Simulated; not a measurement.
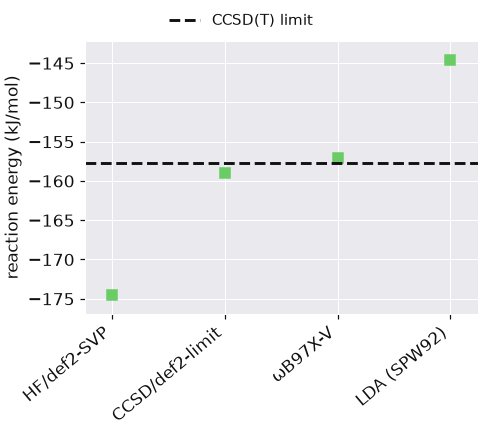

Electronic reaction energy of CH₄AlFS ([CH3][Al]([F])[SH]) + HCl (Cl) → AlHSClF ([F][Al]([SH])[Cl]) + CH₄ (C) (SMILES in brackets) at several levels (functionals in def2-TZVPP unless a basis is named), isolated molecules at PBE0-D4 triple-zeta geometries, minima by their frequencies, no zero-point or thermal terms. The line is frozen-core CCSD(T) at the basis limit (MP2 extrapolated from triple and quadruple zeta, plus CCSD(T) less MP2 in a smaller set). The distance of HF/def2-SVP to the limit includes basis error.

Question: What range do the values span, the line included?

Answer: From −174.5 kJ/mol (HF/def2-SVP) to −144.6 kJ/mol (LDA (SPW92)).

Question: What do zero-point energy and temperature add?

Answer: Zero-point change 10.6 kJ/mol; at 298.15 K and 1 bar the CCSD(T) limit plus thermal terms gives an enthalpy of reaction of −148.7 and a free energy of −142.3 kJ/mol (harmonic PBE0-D4 modes, ideal gas).
